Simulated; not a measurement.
# CaSe (001) on Au(100): work function and capacitance

Wanted: Δφ, ε and EOT of CaSe (001) on Au(100).

Method: plane-wave DFT, PBE, built-in PAW, in the first sound run; inputs show where later runs differ.

### 1. The starting structure

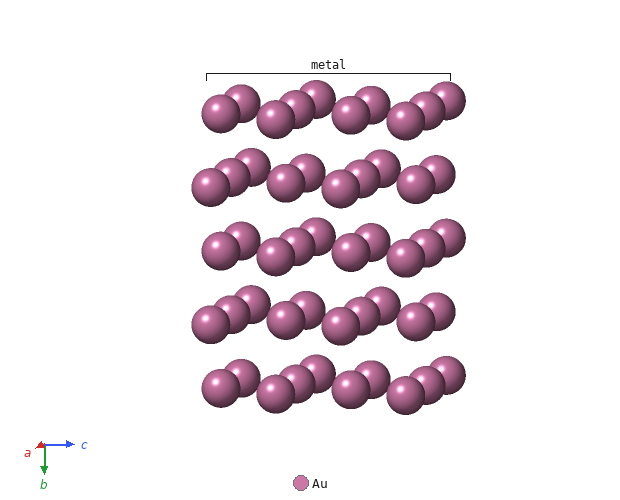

The starting structure, seen from the side, with the c axis across the page (gold pink). 2×2×1 cells are drawn. Some periodic images of atoms are drawn too.

The cell holds 8 atoms: 8 Au. Its edges and angles: a = 4.186 Å, b = 4.186 Å, c = 23.996 Å, α = 90.0°, β = 90.0°, γ = 90.0°. Vacuum lies along c.

### 2. The bare metal

The metal alone, strained to the film's lattice, gives the work function from which the change is counted. The dipole correction removes the false field that a one-sided slab makes across the periodic vacuum, so each face gets a flat vacuum level of its own.

File input.yaml:

```yaml
crystal:
  lattice:
    - [4.18607214, 0.0, 0.0]
    - [0.0, 4.18607214, 0.0]
    - [0.0, 0.0, 23.9956211907]
  atoms:
    - { symbol: Au, position: [0.0, 0.5, 0.3750684314] }
    - { symbol: Au, position: [0.5, 0.0, 0.3750684314] }
    - { symbol: Au, position: [0.0, 0.0, 0.4583561438] }
    - { symbol: Au, position: [0.5, 0.5, 0.4583561438] }
    - { symbol: Au, position: [0.0, 0.5, 0.5416438562] }
    - { symbol: Au, position: [0.5, 0.0, 0.5416438562] }
    - { symbol: Au, position: [0.0, 0.0, 0.6249315686] }
    - { symbol: Au, position: [0.5, 0.5, 0.6249315686] }
kpoints:
  mp_grid: { grid: [8, 8, 1] }
hamiltonian:
  xc: pbe
scf:
  occupations: { method: fermi_dirac, width: 0.1 }
  convergence: { dr2_threshold: 1.0e-09 }
efield:
  axis: 3
  dipole_correction: true
  ramp_position: 0.97
  ramp_width: 0.06
relax:
  f_tol: 0.01
  max_steps: 90
  constraints: [{ sites: [0, 1, 2, 3] }]
output:
  write_potential: true
  write_density: true
  volumetric_format: npy
```

The run is started by

```bash
$ dft run input.yaml --threads 4 --pin off --max-ram 12288MiB --backend cpu --events-out ev --progress --plain --runs-dir out
```

Numbers of over 12 decimals in the logs are rounded to 6 here.

Log:

```text
Engine: dft, aarch64-unknown-linux-gnu
Pseudopotentials: kind: paw
Pseudopotential: Au, paw, valence charge 19, recommended cutoff 420 eV (normal), Au.paw
Functional definition: PBE
  parameter kappa = 0.804
  parameter beta = 0.066725
  exchange = pbe_x(kappa = kappa, mu = beta*pi^2/3)
  correlation = pbe_c(beta = beta)
Crystal: 8 atoms, lattice volume = 420.480 Å³
Basis set: ecut = 420 eV, 8129 PW (Γ), exchange–correlation on 60×60×324 points (8 copies of the dense FFT grid, shifted against one another)
Bands: 92, of which v1, the nominal top of the filled ones, is band 76 counted from 1 (75 counted from 0)
Symmetry: 16 space group operations
k-points: 15 of 64
Non-local potential: Au, projectors of the file, l = 0: 3, l = 1: 2, l = 2: 2, l = 3: 1
PAW form: soft (Blöchl's): semilocal exchange-correlation on the pseudo side does not see the compensation charge
PAW one-centre angular grid: Au, 590 points (default); XC on 64 Gauss nodes
Initial density: superposition of atomic densities (neutral atoms: chi_scale 0, normalization atom), corrected by the library's trained network
Initial wavefunctions: pseudopotential atomic-orbital guess
Functional: x = pbe(κ = 0.804, μ = 0.219515), c = pbe(β = 0.066725)
SCF iter   1: F=—  HF=-105192.670693 eV  |F-HF|=—  |Δ(HF+E_count)|=         —  Δρ=2.43e-3  dr2=2.63e-1  ethr=1.77e-3  p=0.000 e·Å  D=2.83e-13 V/Å  ΔV_dip=-0.00 eV  dr2_dipole=5.94e-8  V_vac-E_F(+/−)=4.78/4.78 eV  ⟨swp⟩=7.1  Hψ=5640  notcnv=0  defer=24
efield: sawtooth ramp at fractional position 0.9700 (set: `efield.ramp_position`, or a place that a band, a saddle search or an elastic batch's reference lends), width 0.0600; the density the first Hamiltonian is built on has a dipole p = 0.000 e·Å; the dipole correction subtracts the counter field D = 2.83e-13 V/Å, which shifts the + side's vacuum level by -0.00 eV against the − side's; the planar-averaged density in the ramp window peaks in size at 1.1e-5 e/Å³
preconditioner: auto → LDOS  [metal: Δε(μ)=0.248 eV  Ē_g=8.506 eV  σ=0.100 eV  W_gap=0.45  n_scr=96 (ndim 8)  ℏωp=17.0 eV  f_vac=0.609  D(μ)=2.47/eV (n_scr^D=6)  β→1.0]
SCF iter   2: F=—  HF=-105192.681747 eV  |F-HF|=—  |Δ(HF+E_count)|=   1.11e-2  Δρ=2.13e-3  dr2=9.39e-2  ethr=1.73e-4  p=0.000 e·Å  D=8.74e-5 V/Å  ΔV_dip=-0.00 eV  dr2_dipole=7.57e-7  V_vac-E_F(+/−)=5.08/5.08 eV  ⟨swp⟩=2.2  Hψ=2326  notcnv=0  defer=92
SCF iter   3: F=—  HF=-105192.668300 eV  |F-HF|=—  |Δ(HF+E_count)|=   1.34e-2  Δρ=4.46e-4  dr2=1.27e-3  ethr=6.18e-5  p=-0.000 e·Å  D=-1.23e-5 V/Å  ΔV_dip=0.00 eV  dr2_dipole=4.13e-10  V_vac-E_F(+/−)=5.01/5.01 eV  ⟨swp⟩=2.0  Hψ=1900  notcnv=0  defer=92
SCF iter   4: F=—  HF=-105192.668255 eV  |F-HF|=—  |Δ(HF+E_count)|=   4.51e-5  Δρ=1.73e-4  dr2=1.53e-4  ethr=8.33e-7  p=0.000 e·Å  D=1.57e-5 V/Å  ΔV_dip=-0.00 eV  dr2_dipole=2.00e-8  V_vac-E_F(+/−)=5.01/5.01 eV  ⟨swp⟩=2.9  Hψ=2820  notcnv=0  defer=92
SCF iter   5: F=—  HF=-105192.668248 eV  |F-HF|=—  |Δ(HF+E_count)|=   7.01e-6  Δρ=3.85e-5  dr2=6.68e-6  ethr=1.00e-7  p=-0.000 e·Å  D=-7.37e-6 V/Å  ΔV_dip=0.00 eV  dr2_dipole=2.01e-9  V_vac-E_F(+/−)=5.01/5.01 eV  ⟨swp⟩=2.2  Hψ=2088  notcnv=0  defer=92
SCF iter   6: F=—  HF=-105192.669022 eV  |F-HF|=—  |Δ(HF+E_count)|=   7.74e-4  Δρ=1.29e-5  dr2=6.69e-7  ethr=4.40e-9  p=0.000 e·Å  D=2.12e-6 V/Å  ΔV_dip=-0.00 eV  dr2_dipole=5.26e-10  V_vac-E_F(+/−)=5.01/5.01 eV  ⟨swp⟩=2.8  Hψ=2601  notcnv=0  defer=89
SCF iter   7: F=—  HF=-105192.669023 eV  |F-HF|=—  |Δ(HF+E_count)|=   5.96e-7  Δρ=3.98e-6  dr2=4.62e-8  ethr=4.40e-10  p=-0.000 e·Å  D=-1.14e-6 V/Å  ΔV_dip=0.00 eV  dr2_dipole=6.97e-11  V_vac-E_F(+/−)=5.01/5.01 eV  ⟨swp⟩=2.3  Hψ=2123  notcnv=0  defer=89
SCF iter   8: F=—  HF=-105192.669023 eV  |F-HF|=—  |Δ(HF+E_count)|=   1.43e-7  Δρ=1.18e-6  dr2=5.72e-9  ethr=3.04e-11  p=0.000 e·Å  D=2.36e-7 V/Å  ΔV_dip=-0.00 eV  dr2_dipole=2.17e-11  V_vac-E_F(+/−)=5.01/5.01 eV  ⟨swp⟩=2.4  Hψ=2170  notcnv=0  defer=89
SCF iter   9: F=-105192.669023 eV  HF=-105192.669023 eV  |F-HF|=6.71e-9  |Δ(HF+E_count)|=   1.26e-8  Δρ=3.13e-7  dr2=2.55e-10  ethr=1.00e-12  p=-0.000 e·Å  D=-9.26e-8 V/Å  ΔV_dip=0.00 eV  dr2_dipole=2.61e-14  V_vac-E_F(+/−)=5.01/5.01 eV  ⟨swp⟩=9.1  Hψ=8546  notcnv=0
SCF 1 converged in 9 iterations: F = -105192.669023 eV  dr2 = 2.55e-10
  greatest PAW one-centre occupation: 1.000 electrons in one spin orbital (limit 2), on the Au atom at site 3 (counted from 0), in its partial waves of l = 0
relax step   1: F+E_penalty+E_count = -105192.66902289 eV  Δ(F+E_penalty+E_count) = +0.000e0 eV  max|allowed force component| = 1.544e-1 eV/Å  Δτ_max = 0.0000 Å  (9 SCF iters, accepted)
Initial density: handed on by an earlier stage of this run
Initial wavefunctions: those handed on with the density
iter 1 solved again at ethr=6.31e-5 eV; its pass at ethr=3.10e-3 eV (dr2=9.59e-2 eV) is discarded
SCF iter   1: F=—  HF=-105192.684530 eV  |F-HF|=—  |Δ(HF+E_count)|=         —  Δρ=4.55e-3  dr2=9.32e-2  ethr=6.31e-5  p=0.000 e·Å  D=2.41e-6 V/Å  ΔV_dip=-0.00 eV  dr2_dipole=2.24e-3  V_vac-E_F(+/−)=5.03/5.03 eV  ⟨swp⟩=2.0  Hψ=5590  notcnv=0  defer=85
efield: sawtooth ramp at fractional position 0.9700 (set: `efield.ramp_position`, or a place that a band, a saddle search or an elastic batch's reference lends), width 0.0600; the density the first Hamiltonian is built on has a dipole p = 0.000 e·Å; the dipole correction subtracts the counter field D = 2.41e-6 V/Å, which shifts the + side's vacuum level by -0.00 eV against the − side's; the planar-averaged density in the ramp window peaks in size at 8.2e-6 e/Å³
preconditioner: auto → LDOS  [metal: Δε(μ)=0.245 eV  Ē_g=8.505 eV  σ=0.100 eV  W_gap=0.49  n_scr=96 (ndim 8)  ℏωp=17.0 eV  f_vac=0.604  D(μ)=2.51/eV (n_scr^D=6)  β→1.0]
SCF iter   2: F=—  HF=-105192.687978 eV  |F-HF|=—  |Δ(HF+E_count)|=   3.45e-3  Δρ=3.27e-3  dr2=1.32e-1  ethr=6.13e-5  p=0.011 e·Å  D=4.91e-3 V/Å  ΔV_dip=-0.12 eV  dr2_dipole=1.45e-2  V_vac-E_F(+/−)=4.89/5.00 eV  ⟨swp⟩=2.2  Hψ=2354  notcnv=0  defer=85
SCF iter   3: F=—  HF=-105192.661967 eV  |F-HF|=—  |Δ(HF+E_count)|=   2.60e-2  Δρ=6.09e-4  dr2=2.21e-3  ethr=6.13e-5  p=0.000 e·Å  D=1.81e-4 V/Å  ΔV_dip=-0.00 eV  dr2_dipole=3.09e-4  V_vac-E_F(+/−)=5.02/5.02 eV  ⟨swp⟩=2.0  Hψ=2119  notcnv=0  defer=85
SCF iter   4: F=—  HF=-105192.661779 eV  |F-HF|=—  |Δ(HF+E_count)|=   1.88e-4  Δρ=2.76e-4  dr2=4.92e-4  ethr=1.45e-6  p=0.000 e·Å  D=7.64e-5 V/Å  ΔV_dip=-0.00 eV  dr2_dipole=3.26e-5  V_vac-E_F(+/−)=5.01/5.02 eV  ⟨swp⟩=2.3  Hψ=2230  notcnv=0  defer=85
[...]
SCF iter   8: F=—  HF=-105192.662485 eV  |F-HF|=—  |Δ(HF+E_count)|=   1.17e-7  Δρ=1.44e-6  dr2=9.77e-9  ethr=1.20e-10  p=-0.001 e·Å  D=-4.58e-4 V/Å  ΔV_dip=0.01 eV  dr2_dipole=1.40e-11  V_vac-E_F(+/−)=5.03/5.01 eV  ⟨swp⟩=2.4  Hψ=2405  notcnv=0  defer=92
SCF iter   9: F=-105192.662485 eV  HF=-105192.662485 eV  |F-HF|=4.05e-9  |Δ(HF+E_count)|=   1.12e-8  Δρ=4.77e-7  dr2=8.88e-10  ethr=1.00e-12  p=-0.001 e·Å  D=-4.62e-4 V/Å  ΔV_dip=0.01 eV  dr2_dipole=1.26e-11  V_vac-E_F(+/−)=5.03/5.01 eV  ⟨swp⟩=9.8  Hψ=9159  notcnv=0
SCF 2 converged in 9 iterations: F = -105192.662485 eV  dr2 = 8.88e-10
  greatest PAW one-centre occupation: 1.000 electrons in one spin orbital (limit 2), on the Au atom at site 5 (counted from 0), in its partial waves of l = 0
relax step   2: F+E_penalty+E_count = -105192.66248464 eV  Δ(F+E_penalty+E_count) = +6.538e-3 eV  max|allowed force component| = 1.974e-1 eV/Å  Δτ_max = 0.1504 Å  (9 SCF iters, rejected (line search))
SCF iter   1: F=—  HF=-105192.687476 eV  |F-HF|=—  |Δ(HF+E_count)|=         —  Δρ=2.57e-3  dr2=3.18e-2  ethr=1.97e-4  p=-0.001 e·Å  D=-4.64e-4 V/Å  ΔV_dip=0.01 eV  dr2_dipole=9.99e-6  V_vac-E_F(+/−)=5.01/5.00 eV  ⟨swp⟩=4.5  Hψ=3720  notcnv=0  defer=87
efield: sawtooth ramp at fractional position 0.9700 (set: `efield.ramp_position`, or a place that a band, a saddle search or an elastic batch's reference lends), width 0.0600; the density the first Hamiltonian is built on has a dipole p = -0.001 e·Å; the dipole correction subtracts the counter field D = -4.64e-4 V/Å, which shifts the + side's vacuum level by +0.01 eV against the − side's; the planar-averaged density in the ramp window peaks in size at 3.7e-6 e/Å³
preconditioner: auto → LDOS  [metal: Δε(μ)=0.238 eV  Ē_g=8.545 eV  σ=0.100 eV  W_gap=0.46  n_scr=96 (ndim 8)  ℏωp=17.0 eV  f_vac=0.607  D(μ)=2.45/eV (n_scr^D=6)  β→1.0]
SCF iter   2: F=—  HF=-105192.691022 eV  |F-HF|=—  |Δ(HF+E_count)|=   3.55e-3  Δρ=2.08e-3  dr2=4.74e-2  ethr=2.09e-5  p=-0.007 e·Å  D=-2.87e-3 V/Å  ΔV_dip=0.07 eV  dr2_dipole=1.62e-3  V_vac-E_F(+/−)=5.10/5.03 eV  ⟨swp⟩=2.2  Hψ=2685  notcnv=0  defer=93
SCF iter   3: F=—  HF=-105192.681124 eV  |F-HF|=—  |Δ(HF+E_count)|=   9.90e-3  Δρ=4.15e-4  dr2=6.53e-4  ethr=2.09e-5  p=0.000 e·Å  D=2.06e-5 V/Å  ΔV_dip=-0.00 eV  dr2_dipole=1.43e-5  V_vac-E_F(+/−)=5.01/5.01 eV  ⟨swp⟩=2.0  Hψ=2088  notcnv=0  defer=93
SCF iter   4: F=—  HF=-105192.680972 eV  |F-HF|=—  |Δ(HF+E_count)|=   1.52e-4  Δρ=1.37e-4  dr2=9.97e-5  ethr=4.29e-7  p=-0.001 e·Å  D=-3.37e-4 V/Å  ΔV_dip=0.01 eV  dr2_dipole=2.24e-7  V_vac-E_F(+/−)=5.02/5.01 eV  ⟨swp⟩=3.0  Hψ=2596  notcnv=0  defer=93
SCF iter   5: F=—  HF=-105192.680923 eV  |F-HF|=—  |Δ(HF+E_count)|=   4.87e-5  Δρ=2.99e-5  dr2=4.03e-6  ethr=6.56e-8  p=-0.001 e·Å  D=-2.58e-4 V/Å  ΔV_dip=0.01 eV  dr2_dipole=5.29e-8  V_vac-E_F(+/−)=5.02/5.01 eV  ⟨swp⟩=2.0  Hψ=1848  notcnv=0  defer=93
SCF iter   6: F=—  HF=-105192.681695 eV  |F-HF|=—  |Δ(HF+E_count)|=   7.71e-4  Δρ=9.24e-6  dr2=5.53e-7  ethr=2.65e-9  p=-0.001 e·Å  D=-2.55e-4 V/Å  ΔV_dip=0.01 eV  dr2_dipole=8.52e-8  V_vac-E_F(+/−)=5.02/5.01 eV  ⟨swp⟩=2.3  Hψ=2477  notcnv=0  defer=91
SCF iter   7: F=—  HF=-105192.681695 eV  |F-HF|=—  |Δ(HF+E_count)|=   1.74e-8  Δρ=3.15e-6  dr2=6.13e-8  ethr=3.64e-10  p=-0.001 e·Å  D=-2.46e-4 V/Å  ΔV_dip=0.01 eV  dr2_dipole=8.66e-9  V_vac-E_F(+/−)=5.02/5.01 eV  ⟨swp⟩=2.5  Hψ=2365  notcnv=0  defer=91
SCF iter   8: F=—  HF=-105192.681695 eV  |F-HF|=—  |Δ(HF+E_count)|=   5.81e-8  Δρ=1.19e-6  dr2=1.11e-8  ethr=4.03e-11  p=-0.001 e·Å  D=-2.48e-4 V/Å  ΔV_dip=0.01 eV  dr2_dipole=6.75e-11  V_vac-E_F(+/−)=5.02/5.01 eV  ⟨swp⟩=2.2  Hψ=1986  notcnv=0  defer=91
SCF iter   9: F=-105192.681695 eV  HF=-105192.681695 eV  |F-HF|=2.33e-9  |Δ(HF+E_count)|=   1.70e-9  Δρ=3.35e-7  dr2=4.11e-10  ethr=1.00e-12  p=-0.001 e·Å  D=-2.47e-4 V/Å  ΔV_dip=0.01 eV  dr2_dipole=3.04e-11  V_vac-E_F(+/−)=5.02/5.01 eV  ⟨swp⟩=7.7  Hψ=8996  notcnv=0
SCF 3 converged in 9 iterations: F = -105192.681695 eV  dr2 = 4.11e-10
relax step   3: F+E_penalty+E_count = -105192.68169480 eV  Δ(F+E_penalty+E_count) = -1.267e-2 eV  max|allowed force component| = 4.796e-3 eV/Å  Δτ_max = 0.0665 Å  (9 SCF iters, accepted)
NSCF: frozen V_eff on 15 k-points
the band table was solved once a step of the walk had ended and its energy, with any forces and stress, was formed, with the checks that follow a solve (7538 applications of the Hamiltonian). They found nothing against the state; the energy, forces and stress were not computed again (output.eigenvalues in the input reference)
WARN: The output density's exchange-correlation potential varies sharply where the density is thin. Do not read a vacuum level from v_tot or v_xc, or from such a field of the output density. On a cell that repeats whose density bears no net charge and no dipole along the vacuum's axis use v_es (v_loc + v_h of the components); under efield.dipole_correction with no amplitude use v_es + v_field, which holds any externa [...]
SCF converged after 9 iterations
Free energy (F): -105192.681695 eV
Harris-Foulkes:  -105192.681695 eV  (|F-HF|=2.33e-9)
Internal energy: -105192.601698 eV  (E = F + TS)
E sigma→0 (E₀):  -105192.641696 eV
Entropy (-TS):   -0.079997 eV (-10.000 meV/atom)
Fermi energy:    3.232003 eV
Dipole field:    D = -0.000252 V/Å  (p = -0.000585 e·Å, saw-weighted, corrected)
Work function:   Φ+ = 5.0179 eV   Φ− = 5.0119 eV
Levels:          The Fermi level and band energies are counted from a zero that moves with the ramp; work functions are not
--- Per-component energies (eV) ---
  E_band       = -4221.766630
  E_kinetic    = 4832.403353
  E_local      = -228138.610151  (includes V_loc(G=0)·N_el)
  E_nonlocal   = 596.747487
  E_hartree    = 111788.303266
  E_xc         = -1817.282005
  E_vxc        = -2192.163044  (∫ρ·V_xc dr)
  E_paw        = -77656.033530  (= ΣΔE_a)
  E_vpaw       = -2896.761069  (= ΣTr[D̂ρ^β])
  E_aug_tail   = 0.011376  (compensation charges beyond the density's cutoff)
  E_efield     = 0.000000  (sawtooth field / dipole correction)
  E_vefield    = 0.001144  (∫n·V_field dr)
  E_ewald      = 85201.858505
  E_smearing   = -0.079997  (= −TS)
  E_closure    = -0.000000  (closes the sum)
  Σ components = -105192.681695   (vs F -105192.681695, Δ=0.00e0)
--- Forces (eV/Å), atoms counted from 1 ---
  atom   1  Au    -0.00000000    -0.00000000    -0.05704570
  atom   2  Au    -0.00000000    -0.00000000    -0.05704570
  atom   3  Au    -0.00000000    -0.00000000     0.05506356
  atom   4  Au    -0.00000000     0.00000000     0.05506356
  atom   5  Au     0.00000000    -0.00000000    -0.00281693
  atom   6  Au     0.00000000     0.00000000    -0.00281693
  atom   7  Au     0.00000000     0.00000000     0.00479607
  atom   8  Au     0.00000000     0.00000000     0.00479607
  max |Σ_I F_I| component: 6.02e-6 eV/Å
--- Band table (eV; the first three rows and the last of 15) ---
  k-point 0: bands = [... 72 lower, 1.5574, 1.9698, 1.9825, 3.0398, 4.9191, 5.3974, 5.3974, 7.7413, ... 12 higher]
  k-point 1: bands = [... 72 lower, 1.5300, 1.7384, 1.8276, 3.3406, 4.1782, 5.3197, 5.9100, 5.9559, ... 12 higher]
  k-point 2: bands = [... 72 lower, 1.5203, 1.6036, 1.8609, 2.4759, 4.0399, 4.1855, 5.8916, 6.2519, ... 12 higher]
  k-point 14: bands = [... 72 lower, 2.9665, 2.9665, 2.9705, 2.9705, 3.3800, 3.3800, 3.3905, 3.3905, ... 12 higher]
--- Relaxed structure (3 steps of the walk, 2 accepted, 0 SCFs on fresh bases) ---
  F+E_penalty+E_count = -105192.68169480 eV   max|allowed force component| = 4.796e-3 eV/Å
  atoms:
    - { symbol: Au, position: [0.0, 0.5, 0.3750684314] }
    - { symbol: Au, position: [0.5, 0.0, 0.3750684314] }
    - { symbol: Au, position: [0.0, 0.0, 0.458356] }
    - { symbol: Au, position: [0.5, 0.5, 0.458356] }
    - { symbol: Au, position: [0, 0.5, 0.543852] }
    - { symbol: Au, position: [0.5, 0, 0.543852] }
    - { symbol: Au, position: [0, 0, 0.627703] }
    - { symbol: Au, position: [0.5, 0.5, 0.627703] }
```

Elapsed: 49 s, on 4 threads of Arm Neoverse V1, shared host; peak memory 1.2 GiB.

Relaxation path:

```csv
step,energy less that of the first step (eV),largest force component (eV/Å)
1,0.0000,0.1544
2,0.0065,0.1974
3,-0.0127,0.0048
```

Relaxation step 2 was tried and not accepted.

Forces are held to the 16 operations that the run works with; a distortion that breaks them can't arise in this run.

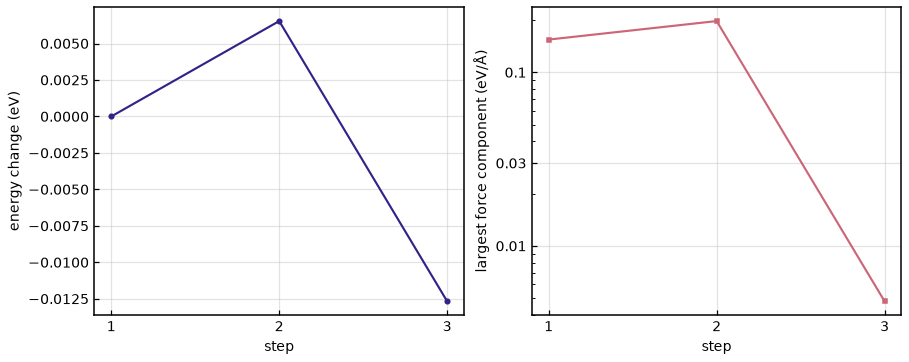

Energy and largest force along the relaxation.

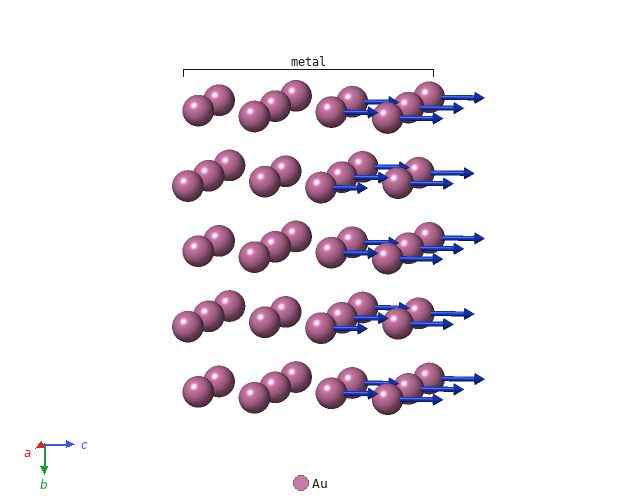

Displacements in the relaxation, exaggerated; the longest in the cell stands for 0.07 Å. 2×2×1 cells are drawn. Some periodic images of atoms are drawn too.

The atoms that moved most (Å):

| atom | dx | dy | dz | length |
| --- | --- | --- | --- | --- |
| Au7 | 0.000 | 0.000 | 0.066 | 0.066 |
| Au8 | 0.000 | 0.000 | 0.066 | 0.066 |
| Au5 | 0.000 | 0.000 | 0.053 | 0.053 |
| Au6 | 0.000 | 0.000 | 0.053 | 0.053 |

This step gave:

* energy at zero smearing: -105192.6417 eV
* work function, upper face: 5.018 eV
* dipole along the normal: -5.85e-4 e·Å

Running mean over 1.999 and then 2.96 Å of the planar mean; the ramp of the sawtooth is left out. Table of electron's electrostatic potential energy less the Fermi level by z:

| z (Å) | electron's electrostatic potential energy less the Fermi level (eV) |
| --- | --- |
| 4 | 5.01 |
| 6 | 4.73 |
| 8 | -1.54 |
| 10 | -7.78 |
| 12 | -7.94 |
| 14 | -7.75 |
| 16 | -1.79 |
| 18 | 4.68 |
| 20 | 5.02 |

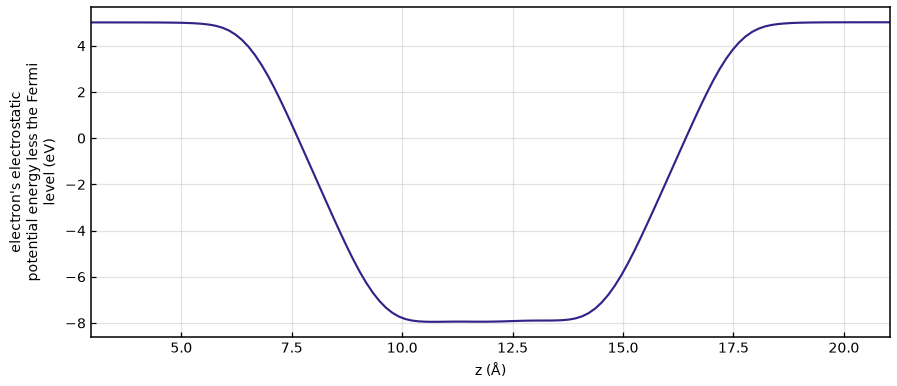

Electron's electrostatic potential energy less the Fermi level against z.

The relaxation took 3 steps and lowered the energy by 0.013 eV; the largest force on the free atoms ends at 0.0048 eV/Å.

The work function of the upper face is 5.02 eV.

(Part 1 of 6 ends here.)

[Logs are printed without paths, hosts, clocks, repeated set-up lines and the standing remarks that a program may print on its own settings, such as how far it seeks lower states.]

[Hosts, paths, dates, database ids (printed as entryN), source tags and the programs' standing remarks are cut or masked in the printed files.]

[Maps of the electrostatic potential energy from the program leave out the sawtooth potential of an applied field or a dipole correction, so their vacuum need not be flat; planar profiles and work functions include it.]
